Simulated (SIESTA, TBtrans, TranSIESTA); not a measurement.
# Green-function transport: 5 layers of Pd in Nb(110), on the host's in-plane sites, part 2 of 3

Aim: how much does the transmission of 5 layers of Pd in Nb(110), on the host's in-plane sites hang on the level of theory, and what does each level cost? The current runs along the third cell vector; the first and last atoms are layers of the leads.

SIESTA 5.4.2, TranSIESTA 5.4.2 and TBtrans 5.4.2; PBE, numerical atomic orbitals (DZP), PseudoDojo norm-conserving files converted to PSML; other levels are named step by step (the session's first sound run).

So far. Step 2 (Bulk run of the lead): SIESTA lists orbital radii in bohr. The longest on the lead's atoms, 7.97 bohr, is 4.22 Å, so two such orbitals overlap up to 8.43 Å; the nearest atoms of layers two apart are 11.85 Å apart. The projectors of the pseudopotentials let the Hamiltonian reach a little farther than the overlap. Step 3 (Self-consistent junction, 0 V, case PBE, DZP): The open region is not held to a fixed charge; it ends 6.6e-4 electron under neutrality, which is small.

In doubt: a PseudoDojo file used here is known to give poor structures and forces, which bears on pressures, cells, forces and phonons.

## (4) T(E) at 0 V, case PBE, DZP

This step: PBE, numerical atomic orbitals (DZP), PseudoDojo norm-conserving files converted to PSML; open system by non-equilibrium Green functions (TBtrans 5.4.2).

With the Hamiltonian fixed, the transmission follows on an energy grid along the real axis; no further self-consistency is needed.

The input, TBT.fdf:

```
TS.Voltage 0 eV
%block TBT.k
  16 0 0 0.0
  0 18 0 0.0
  0 0 1 0.0
%endblock TBT.k
%block TBT.Contour.line
  from -1.02 eV to 1.02 eV
  delta 0.04 eV
  method mid-rule
%endblock TBT.Contour.line
TBT.T.Bulk true
TBT.DOS.Gf true
TBT.T.Eig 0
TBT.Elecs.Eta 0.0001 eV
%include DEV.fdf
```

Command:

```bash
$ OMP_NUM_THREADS=1 mpirun -n 4 tbtrans TBT.fdf > dzp.tbt0.out
```

Output:

```text
[set-up: chosen lines alone; mixer, timer, moment and ruler lines and repeats of a warning are left out throughout]
                           *  WELCOME TO TBtrans  *
reinit: Reading from file TBT.fdf
reinit: System Label: DEV
tbt: Number of transport k-points = 146
tbt: Electronic temperature (reference)             =  300.0000 K
tbt: No applied bias
tbt:           >> Electrodes <<
tbt: >> Left
tbt:   Chemical shift                               =    0.000000 eV
tbt:   Electronic temperature                       =  300.000000 K
tbt:   Electrode self-energy imaginary Eta          =  0.1000E-03 eV
tbt: >> Right
tbt:   Chemical shift                               =    0.000000 eV
tbt:   Electronic temperature                       =  300.000000 K
tbt:   Electrode self-energy imaginary Eta          =  0.1000E-03 eV
ts:              >> TBtrans contour <<
 Left principal cell is perfect!
 Right principal cell is perfect!
Region (10): [A]-device
  [ 5 -- 14 ]
  [ 1 -- 4 ]
  [ 5 -- 8 ]
  [ 15 -- 18 ]
  [ 11 -- 14 ]
Region (3): [TRI] device region
tbt: [memory] sum of electrode and sparse: 10.134 MB
tbt: Estimated file size of DEV.TBT.nc: 9.810 MB
[...]
Currents (ensure entire Fermi function window):
Left -> Right, V [V] / I [A]:  0.00000     V /  0.00000     A
Left -> Right, V [V] / P [W]:  0.00000     V /  0.00000     W
```

It took 51 s on 4 MPI ranks of AMD EPYC 9R14 (Zen 4), shared host; peak memory 0.23 GiB.

This step gave:

* transmission at the Fermi level: 0.4057
* open channels of the lead: 1.890
* conductance: 0.4156 G₀
* conductance per area: 4.13e14 S/m²

One spin. Table of transmission by energy, zero at the Fermi level:

```tsv
energy (eV)	transmission
-1.000	0.470
-0.840	0.432
-0.800	0.414
-0.640	0.382
-0.600	0.380
-0.400	0.390
-0.200	0.512
-0.160	0.530
0.000	0.406
0.200	0.331
0.400	0.280
0.600	0.202
0.800	0.176
1.000	0.213
```

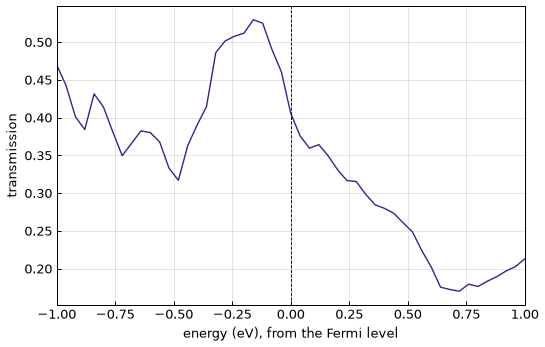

Transmission against energy.

At the mean Fermi level; k in fractions of b1, b2. Transmission by k, the first 40 of 146 rows:

```tsv
k1	k2	weight	t
-0.4375	2.00e-17	0.006944	1.053
-0.375	4.17e-18	0.006944	0.8489
-0.3125	1.99e-17	0.006944	0.5307
-0.25	1.98e-17	0.006944	1.96e-7
-0.1875	2.08e-18	0.006944	1.002
-0.125	9.90e-18	0.006944	0.6728
-0.0625	4.95e-18	0.006944	0.1388
0	0	0.003472	0.1231
0.5	-3.96e-17	0.003472	1.191
-0.4375	0.05556	0.006944	0.578
-0.375	0.05556	0.006944	0.1203
-0.3125	0.05556	0.006944	0.5778
-0.25	0.05556	0.006944	0.09162
-0.1875	0.05556	0.006944	1.29e-9
-0.125	0.05556	0.006944	0.5142
-0.0625	0.05556	0.006944	0.1508
0	0.05556	0.006944	0.1076
0.0625	0.05556	0.006944	0.1397
0.125	0.05556	0.006944	0.8159
0.1875	0.05556	0.006944	0.9
0.25	0.05556	0.006944	0.5547
0.3125	0.05556	0.006944	1.42e-9
0.375	0.05556	0.006944	0.6415
0.4375	0.05556	0.006944	1.034
0.5	0.05556	0.006944	0.3354
-0.4375	0.1111	0.006944	0.214
-0.375	0.1111	0.006944	0.4554
-0.3125	0.1111	0.006944	0.01746
-0.25	0.1111	0.006944	0.04904
-0.1875	0.1111	0.006944	3.53e-8
-0.125	0.1111	0.006944	0.5407
-0.0625	0.1111	0.006944	0.4826
0	0.1111	0.006944	0.2487
0.0625	0.1111	0.006944	0.1448
0.125	0.1111	0.006944	0.7096
0.1875	0.1111	0.006944	0.902
0.25	0.1111	0.006944	0.8804
0.3125	0.1111	0.006944	0.4861
0.375	0.1111	0.006944	0.3337
0.4375	0.1111	0.006944	0.1681
```

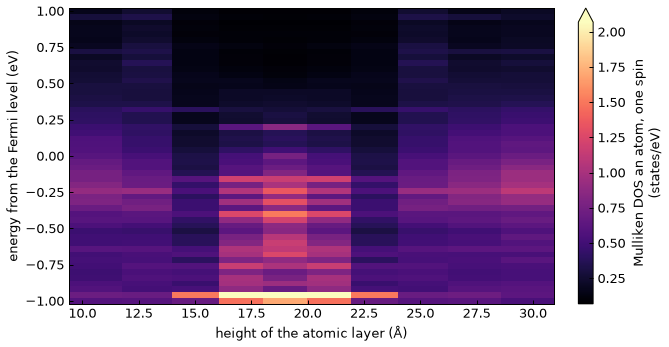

Mulliken DOS an atom, one spin over height of the atomic layer and energy from the Fermi level.

One spin. The open channels of the lead by energy, zero at the Fermi level:

```tsv
energy (eV)	open channels of the lead
-1.000	1.35
-0.800	1.31
-0.600	1.31
-0.400	1.56
-0.200	2.26
0.000	1.89
0.200	1.52
0.400	1.18
0.600	1.01
0.800	0.868
1.000	0.888
```

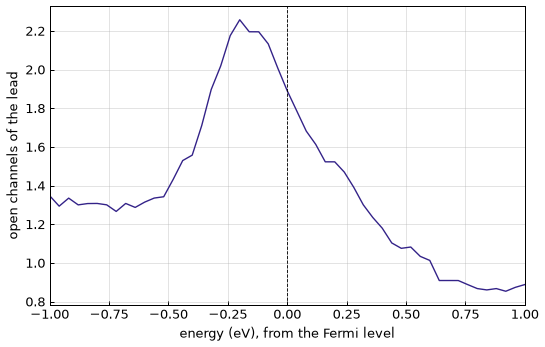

Open channels of the lead, plotted against energy.

The density of states, device has structure finer than the step of the table below, so its rows give means over 0.2 eV, whole bins alone (the curve runs from -1 to 1 eV). Peaks (eV: height): -0.96: 22.9, -0.24: 9.33.

One spin; device region. Table of density of states, device by energy, zero at the Fermi level; means over each step:

```tsv
energy (eV)	density of states, device (states/eV)
-0.8	6.48
-0.6	6.30
-0.4	7.07
-0.2	7.78
0.0	5.20
0.2	3.90
0.4	2.73
0.6	2.05
0.8	1.67
```

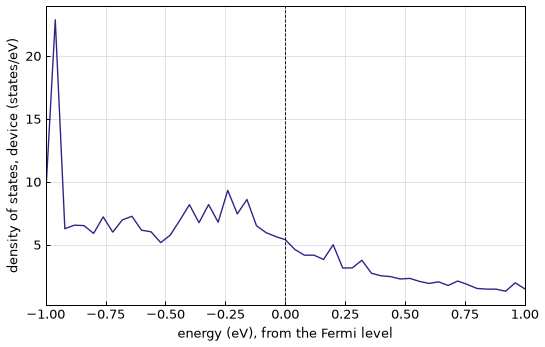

Density of states, device against energy.

The conductance is 0.416 G0. By hand: With G0 = 2e²/h = 77.48 µS, G = 0.416 × 77.48 µS = 32.2 µS, a resistance of 31.1 kΩ a cell. Per area that is a resistance of 0.00242 Ω µm², or 1.89 fΩ m² once the contact resistance of the lead's 1.896 channels (thermal mean) is taken off.

## (5) Self-consistent junction, 0 V, case basis SZP

This step: PBE, numerical atomic orbitals (SZP), PseudoDojo norm-conserving files converted to PSML; open system by non-equilibrium Green functions (TranSIESTA 5.4.2).

Changed here: basis SZP. A smaller basis is cheaper as a rule and a larger one more complete; the conductance shows what that is worth. The electrode was run again at this level first.

The input, DEV.fdf:

```
SystemLabel DEV
NumberOfAtoms 18
NumberOfSpecies 2
%block ChemicalSpeciesLabel
  1 41 Nb
  2 46 Pd
%endblock ChemicalSpeciesLabel
LatticeConstant 1.0 Ang
%block LatticeVectors
  3.320000 0.000000 0.000000
  1.660000 2.347595 0.000000
  0.000000 0.000000 40.328017
%endblock LatticeVectors
AtomicCoordinatesFormat Ang
%block AtomicCoordinatesAndAtomicSpecies
  0.000000 0.000000 1.173797 1
  1.660000 0.000000 3.521392 1
  0.000000 0.000000 5.868986 1
  1.660000 0.000000 8.216581 1
  0.000000 0.000000 10.564175 1
  1.660000 0.000000 12.911770 1
  0.000000 0.000000 15.066496 2
  1.660000 0.000000 17.028354 2
  0.000000 0.000000 18.990211 2
  1.660000 0.000000 20.952069 2
  0.000000 0.000000 22.913927 2
  1.660000 0.000000 25.068653 1
  0.000000 0.000000 27.416247 1
  1.660000 0.000000 29.763842 1
  0.000000 0.000000 32.111436 1
  1.660000 0.000000 34.459031 1
  0.000000 0.000000 36.806625 1
  1.660000 0.000000 39.154220 1
%endblock AtomicCoordinatesAndAtomicSpecies
XC.Functional GGA
XC.Authors PBE
PAO.BasisSize SZP
PAO.EnergyShift 0.01 Ry
PAO.SplitNorm 0.15
Mesh.Cutoff 300 Ry
ElectronicTemperature 300 K
Spin non-polarized
MaxSCFIterations 200
SCF.MustConverge true
SCF.DM.Tolerance 0.002
SCF.H.Tolerance 0.03 eV
TS.SCF.DM.Tolerance 0.0001
TS.SCF.H.Tolerance 2.205e-04 Ry
SCF.Mixer.Method Pulay
SCF.Mixer.Weight 0.05
SCF.Mixer.History 10
WriteMullikenPop 1
%block kgrid.MonkhorstPack
  8 0 0 0.0
  0 10 0 0.0
  0 0 2 0.0
%endblock kgrid.MonkhorstPack
%block TS.Elecs
  Left
  Right
%endblock TS.Elecs
%block TS.Elec.Left
  HS ELEC.TSHS
  DM-init bulk
  chemical-potential Left
  semi-inf-direction -A3
  electrode-position 1
  bulk true
  Eta 0.0001 eV
  Out-of-core true
  tbt.Out-of-core false
%endblock TS.Elec.Left
%block TS.Elec.Right
  HS ELEC.TSHS
  DM-init bulk
  chemical-potential Right
  semi-inf-direction +A3
  electrode-position end -1
  bulk true
  Eta 0.0001 eV
  Out-of-core true
  tbt.Out-of-core false
%endblock TS.Elec.Right
%block TS.ChemPots
  Left
  Right
%endblock TS.ChemPots
%block TS.ChemPot.Left
  mu V/2
  contour.eq
    begin
      C-Left
      T-Left
    end
%endblock TS.ChemPot.Left
%block TS.Contour.C-Left
  part circle
  from -110.0 eV + V/2 to -10 kT + V/2
  points 40
  method g-legendre
%endblock TS.Contour.C-Left
%block TS.Contour.T-Left
  part tail
  from prev to inf
  points 10
  method g-fermi
%endblock TS.Contour.T-Left
%block TS.ChemPot.Right
  mu -V/2
  contour.eq
    begin
      C-Right
      T-Right
    end
%endblock TS.ChemPot.Right
%block TS.Contour.C-Right
  part circle
  from -110.0 eV - V/2 to -10 kT - V/2
  points 40
  method g-legendre
%endblock TS.Contour.C-Right
%block TS.Contour.T-Right
  part tail
  from prev to inf
  points 10
  method g-fermi
%endblock TS.Contour.T-Right
TS.Elecs.Neglect.Principal true
TS.Contours.Eq.Pole 2.5 eV
%block TS.Contours.nEq
  neq
%endblock TS.Contours.nEq
%block TS.Contour.nEq.neq
  part line
  from -|V|/2 - 5 kT to |V|/2 + 5 kT
  delta 0.02 eV
  method mid-rule
%endblock TS.Contour.nEq.neq
Diag.ParallelOverK true
SaveElectrostaticPotential true
DM.UseSaveDM true
SolutionMethod transiesta
TS.Voltage 0 eV
TS.SCF.dQ.Converge false
TS.Contours.nEq.Eta 0.005 eV
```

Command:

```bash
$ OMP_NUM_THREADS=1 mpirun -n 4 siesta DEV.fdf > szp.scf0.out
```

Output:

```text
[...]
initatomlists: Number of atoms, orbitals, and projectors:     18   234   324
siesta: k-grid: Number of k-points = 93
ts: Voltage                                         =    0.0000 Volts
Attempting to read DM, EDM from TSDE file... Failed...
Attempting to read DM from file... Failed...
InitMesh: MESH = 30 x 30 x 432 = 388800
[...]
iscf     Eharris(eV)        E_KS(eV)     FreeEng(eV)     dDmax    Ef(eV) dHmax(eV)
[...]
ts-scf:   19   -46039.879965   -46039.880623   -46039.880623  0.000038 -5.260609  0.006282
[...]
ts-scf:   21   -46039.885170   -46039.884000   -46039.884000  0.000018 -5.260609  0.003815
ts-q:   154.436    51.432     0.567    51.432     0.564 -0.412E-03
ts-scf:   22   -46039.888661   -46039.886309   -46039.886309  0.000017 -5.260609  0.002149
[...]
SCF Convergence by DM+H criterion
max |DM_out - DM_in|         :     0.0000165595
max |H_out - H_in|      (eV) :     0.0021490194
     Q(TS) - Q(dev)          :    -0.0004116028
SCF cycle converged after 22 iterations
Total charge                  [Q]  :    258.99959
Excess charge                [dQ]  : -4.11603E-04
siesta:         Total =  -40449.596397
siesta:         Fermi =      -5.260609
Job completed
```

Wall time 1.9 min (4 MPI ranks); peak memory 1.1 GiB.

The open region is not held to a fixed charge; it ends 4.1e-4 electron under neutrality, which is small. The largest force on an atom between the electrode layers and over 3 Å from them is 1.1 eV/Å, so this geometry lies well off its minimum at this level.

## (6) T(E) at 0 V, case basis SZP

This step: PBE, numerical atomic orbitals (SZP), PseudoDojo norm-conserving files converted to PSML; open system by non-equilibrium Green functions (TBtrans 5.4.2).

TBT.fdf is that of step 4.

Command:

```bash
$ OMP_NUM_THREADS=1 mpirun -n 4 tbtrans TBT.fdf > szp.tbt0.out
```

Output:

```text
[set-up: chosen lines alone; mixer, timer, moment and ruler lines and repeats of a warning are left out throughout]
                           *  WELCOME TO TBtrans  *
reinit: Reading from file TBT.fdf
reinit: System Label: DEV
tbt: Number of transport k-points = 146
tbt: Electronic temperature (reference)             =  300.0000 K
tbt: No applied bias
tbt:           >> Electrodes <<
tbt: >> Left
tbt:   Chemical shift                               =    0.000000 eV
tbt:   Electronic temperature                       =  300.000000 K
[...]
tbt:   Electronic temperature                       =  300.000000 K
tbt:   Electrode self-energy imaginary Eta          =  0.1000E-03 eV
ts:              >> TBtrans contour <<
 Left principal cell is perfect!
 Right principal cell is perfect!
Region (10): [A]-device
  [ 5 -- 14 ]
  [ 1 -- 4 ]
  [ 5 -- 8 ]
  [ 15 -- 18 ]
  [ 11 -- 14 ]
Region (4): [TRI] device region
tbt: [memory] sum of electrode and sparse: 5.585 MB
tbt: Estimated file size of DEV.TBT.nc: 6.741 MB
[...]
Currents (ensure entire Fermi function window):
Left -> Right, V [V] / I [A]:  0.00000     V /  0.00000     A
Left -> Right, V [V] / P [W]:  0.00000     V /  0.00000     W
```

Run time: 21 s. Hardware: 4 MPI ranks; peak memory 0.2 GiB.

One spin. Transmission against energy, zero at the Fermi level:

```tsv
energy (eV)	transmission
-1.000	0.442
-0.800	0.407
-0.680	0.385
-0.600	0.378
-0.400	0.364
-0.200	0.486
-0.120	0.505
0.000	0.409
0.200	0.308
0.400	0.242
0.600	0.169
0.800	0.146
1.000	0.196
```

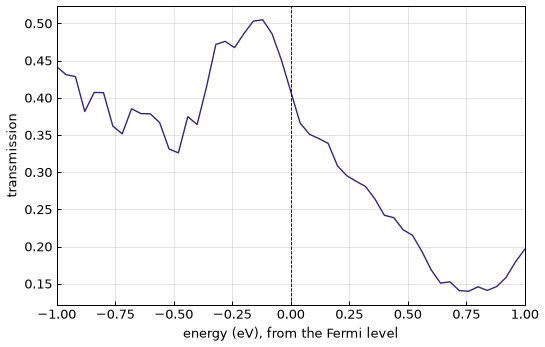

Transmission, plotted against energy.

The conductance is 0.410 G0, 1.2 % under that of the case PBE, DZP. Per area that is a resistance of 0.00245 Ω µm², or 1.92 fΩ m² once the contact resistance of the lead's 1.902 channels (thermal mean) is taken off.

## (7) Self-consistent junction, 0 V, case two zetas on s and p semicore shells

This step: PBE, numerical atomic orbitals (DZP), PseudoDojo norm-conserving files converted to PSML; open system by non-equilibrium Green functions (TranSIESTA 5.4.2).

Changed here: two zetas on s and p semicore shells. A second zeta on the semicore shells lowers the energy and can shift d bands. The electrode was run again at this level first.

Changes to DEV.fdf since step 5:

```diff
@@ -36,3 +36,3 @@
 XC.Authors PBE
-PAO.BasisSize SZP
+PAO.BasisSize DZP
 PAO.EnergyShift 0.01 Ry
@@ -52,2 +52,22 @@
 WriteMullikenPop 1
+%block PAO.Basis
+Nb 4
+  n=4 0 2
+    0.0 0.0
+  n=5 0 2 P 1
+    0.0 0.0
+  n=4 1 2
+    0.0 0.0
+  n=4 2 2
+    0.0 0.0
+Pd 4
+  n=4 0 2
+    0.0 0.0
+  n=5 0 2 P 1
+    0.0 0.0
+  n=4 1 2
+    0.0 0.0
+  n=4 2 2
+    0.0 0.0
+%endblock PAO.Basis
 %block kgrid.MonkhorstPack
```

Command:

```bash
$ OMP_NUM_THREADS=1 mpirun -n 4 siesta DEV.fdf > semicore.scf0.out
```

Output:

```text
[...]
initatomlists: Number of atoms, orbitals, and projectors:     18   414   324
siesta: k-grid: Number of k-points = 93
ts: Voltage                                         =    0.0000 Volts
Attempting to read DM, EDM from TSDE file... Failed...
Attempting to read DM from file... Failed...
InitMesh: MESH = 30 x 30 x 432 = 388800
[...]
iscf     Eharris(eV)        E_KS(eV)     FreeEng(eV)     dDmax    Ef(eV) dHmax(eV)
[...]
ts-scf:   69   -46089.318772   -46089.319731   -46089.319731  0.000051 -5.200729  0.003027
[...]
ts-scf:   71   -46089.310407   -46089.314836   -46089.314836  0.000149 -5.200729  0.002345
ts-q:   154.124    51.118     0.881    51.118     0.876 -0.253E-03
ts-scf:   72   -46089.321263   -46089.317985   -46089.317985  0.000081 -5.200729  0.002727
[...]
SCF Convergence by DM+H criterion
max |DM_out - DM_in|         :     0.0000805432
max |H_out - H_in|      (eV) :     0.0027271731
     Q(TS) - Q(dev)          :    -0.0002531722
SCF cycle converged after 72 iterations
Total charge                  [Q]  :    258.99975
Excess charge                [dQ]  : -2.53172E-04
siesta:         Total =  -40457.046607
siesta:         Fermi =      -5.200729
Job completed
```

Elapsed: 11 min, on 4 MPI ranks; peak memory 1.3 GiB.

The open region is not held to a fixed charge; it ends 2.5e-4 electron under neutrality, which is small. The largest force on an atom between the electrode layers and over 3 Å from them is 1.4 eV/Å, so this geometry lies well off its minimum at this level.

## (8) Transmission at zero bias, case two zetas on s and p semicore shells

This step: PBE, numerical atomic orbitals (DZP), PseudoDojo norm-conserving files converted to PSML; open system by non-equilibrium Green functions (TBtrans 5.4.2).

TBT.fdf is that of step 6.

Command:

```bash
$ OMP_NUM_THREADS=1 mpirun -n 4 tbtrans TBT.fdf > semicore.tbt0.out
```

Output:

```text
[set-up: chosen lines alone; mixer, timer, moment and ruler lines and repeats of a warning are left out throughout]
                           *  WELCOME TO TBtrans  *
reinit: Reading from file TBT.fdf
reinit: System Label: DEV
tbt: Number of transport k-points = 146
tbt: Electronic temperature (reference)             =  300.0000 K
tbt: No applied bias
tbt:           >> Electrodes <<
tbt: >> Left
tbt:   Chemical shift                               =    0.000000 eV
tbt:   Electronic temperature                       =  300.000000 K
[...]
tbt:   Electronic temperature                       =  300.000000 K
tbt:   Electrode self-energy imaginary Eta          =  0.1000E-03 eV
ts:              >> TBtrans contour <<
 Left principal cell is perfect!
 Right principal cell is perfect!
Region (10): [A]-device
  [ 5 -- 14 ]
  [ 1 -- 4 ]
  [ 5 -- 8 ]
  [ 15 -- 18 ]
  [ 11 -- 14 ]
Region (3): [TRI] device region
tbt: [memory] sum of electrode and sparse: 11.437 MB
tbt: Estimated file size of DEV.TBT.nc: 11.855 MB
[...]
Currents (ensure entire Fermi function window):
Left -> Right, V [V] / I [A]:  0.00000     V /  0.00000     A
Left -> Right, V [V] / P [W]:  0.00000     V /  0.00000     W
```

Run time: 82 s. Hardware: 4 MPI ranks; peak memory 0.24 GiB.

One spin. Transmission against energy, zero at the Fermi level:

```tsv
energy (eV)	transmission
-1.000	0.473
-0.920	0.406
-0.840	0.442
-0.800	0.423
-0.720	0.337
-0.640	0.396
-0.600	0.389
-0.520	0.336
-0.400	0.396
-0.320	0.493
-0.240	0.525
-0.200	0.510
-0.120	0.515
0.000	0.405
0.120	0.374
0.200	0.325
0.320	0.306
0.400	0.292
0.480	0.263
0.600	0.201
0.720	0.170
0.800	0.183
0.880	0.185
1.000	0.212
```

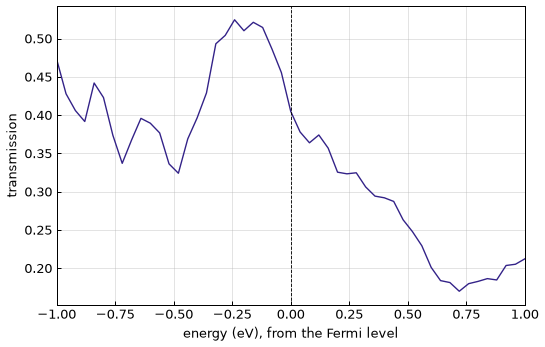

Transmission against energy.

The conductance is 0.415 G0, within 0.5 % of that of the case PBE, DZP. Per area that is a resistance of 0.00243 Ω µm², or 1.89 fΩ m² once the contact resistance of the lead's 1.873 channels (thermal mean) is taken off.

## (9) Self-consistent junction, 0 V, case basis TZP

This step: PBE, numerical atomic orbitals (TZP), PseudoDojo norm-conserving files converted to PSML; open system by non-equilibrium Green functions (TranSIESTA 5.4.2).

Changed here: basis TZP. A smaller basis is cheaper as a rule and a larger one more complete; the conductance shows what that is worth. The electrode was run again at this level first.

Changes to DEV.fdf since step 7:

```diff
@@ -36,3 +36,3 @@
 XC.Authors PBE
-PAO.BasisSize DZP
+PAO.BasisSize TZP
 PAO.EnergyShift 0.01 Ry
@@ -52,22 +52,2 @@
 WriteMullikenPop 1
-%block PAO.Basis
-Nb 4
-  n=4 0 2
-    0.0 0.0
-  n=5 0 2 P 1
-    0.0 0.0
-  n=4 1 2
-    0.0 0.0
-  n=4 2 2
-    0.0 0.0
-Pd 4
-  n=4 0 2
-    0.0 0.0
-  n=5 0 2 P 1
-    0.0 0.0
-  n=4 1 2
-    0.0 0.0
-  n=4 2 2
-    0.0 0.0
-%endblock PAO.Basis
 %block kgrid.MonkhorstPack
```

Command:

```bash
$ OMP_NUM_THREADS=1 mpirun -n 4 siesta DEV.fdf > tzp.scf0.out
```

Output:

```text
[...]
initatomlists: Number of atoms, orbitals, and projectors:     18   450   324
siesta: k-grid: Number of k-points = 93
ts: Voltage                                         =    0.0000 Volts
Attempting to read DM, EDM from TSDE file... Failed...
Attempting to read DM from file... Failed...
InitMesh: MESH = 30 x 30 x 432 = 388800
[...]
iscf     Eharris(eV)        E_KS(eV)     FreeEng(eV)     dDmax    Ef(eV) dHmax(eV)
[...]
ts-scf:   77   -46053.256547   -46053.255591   -46053.255591  0.000064 -5.271550  0.006935
[...]
ts-scf:   79   -46053.256442   -46053.256020   -46053.256020  0.000026 -5.271550  0.004910
ts-q:   154.111    51.118     0.893    51.118     0.877 -0.643E-03
ts-scf:   80   -46053.255240   -46053.255612   -46053.255612  0.000042 -5.271550  0.002589
[...]
SCF Convergence by DM+H criterion
max |DM_out - DM_in|         :     0.0000424536
max |H_out - H_in|      (eV) :     0.0025887037
     Q(TS) - Q(dev)          :    -0.0006434321
SCF cycle converged after 80 iterations
Total charge                  [Q]  :    258.99936
Excess charge                [dQ]  : -6.43432E-04
siesta:         Total =  -40454.362014
siesta:         Fermi =      -5.271550
Job completed
```

Elapsed: 16 min, on 4 MPI ranks; peak memory 1.5 GiB.

The open region is not held to a fixed charge; it ends 6.4e-4 electron under neutrality, which is small. The largest force on an atom between the electrode layers and over 3 Å from them is 1.4 eV/Å, so this geometry lies well off its minimum at this level.

(Continued in part 3 of 3.)

[Logs are printed without paths, hosts, clocks, repeated set-up lines and the standing remarks that a program may print on its own settings, such as how far it seeks lower states.]

[Hosts, paths, dates, database ids (printed as entryN), source tags and the programs' standing remarks are cut or masked in the printed files.]

[The hand estimate by Mott's formula is printed only where it lies within 25 % of the full integral.]
